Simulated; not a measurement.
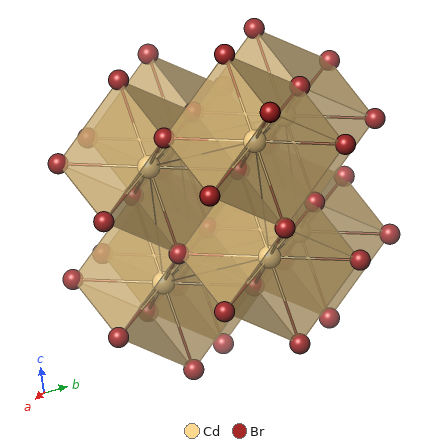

System: CdBr₂, space group Fm-3m (No. 225) (cell built by us, not taken from a database). The picture shows the cell.

Input file:
```
crystal:
  lattice:
    - [0.0, 3.4704294229, 3.4704294229]
    - [3.4704294229, 0.0, 3.4704294229]
    - [3.4704294229, 3.4704294229, 0.0]
  atoms:
    - { symbol: Cd, position: [0.0, 0.0, 0.0] }
    - { symbol: Br, position: [0.25, 0.25, 0.25] }
    - { symbol: Br, position: [0.75, 0.75, 0.75] }
kpoints:
  mp_grid: { grid: [6, 6, 6] }
hamiltonian:
  xc: r2scan
scf:
  occupations: { method: fixed }
dielectric: {}
```

Command:
```bash
dft run input.yaml --threads 2 --pin off --max-ram 2211MiB --backend cpu --events-out ev --progress --plain --runs-dir out
```

Computed with an electronic-structure code: Born effective charges by linear response at the zone centre, in units of the proton charge, Cartesian axes of the given cell; DFT, r2SCAN, plane waves, PAW. Level: r2SCAN, no spin polarisation.

```csv
setting,value
periodic directions,3
potentials,PAW
wave cutoff,500 eV
k mesh,6×6×6
```

Describe the result: the mean Born effective charge of each atom. The cases: Cd; Br 1; Br 2.

The largest in size is that of Cd, 3.03 e, and the charges add up to 0.00 e. The charges are isotropic.

```
atom  mean Born effective charge (e)
  Cd                           3.029
Br 1                          -1.514
Br 2                          -1.514
```

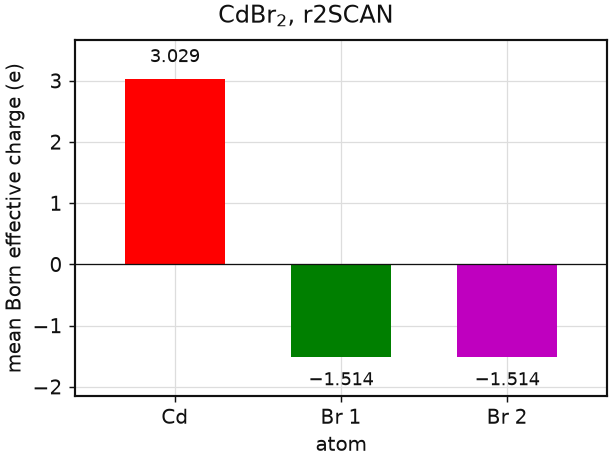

Cost: the run behind this (3 atoms in its input) needed 81 s (wall time) on 2 threads of Arm Neoverse V2, with a peak memory of 1.1 GiB. The host was shared, so the time is rough. The program was a development build.
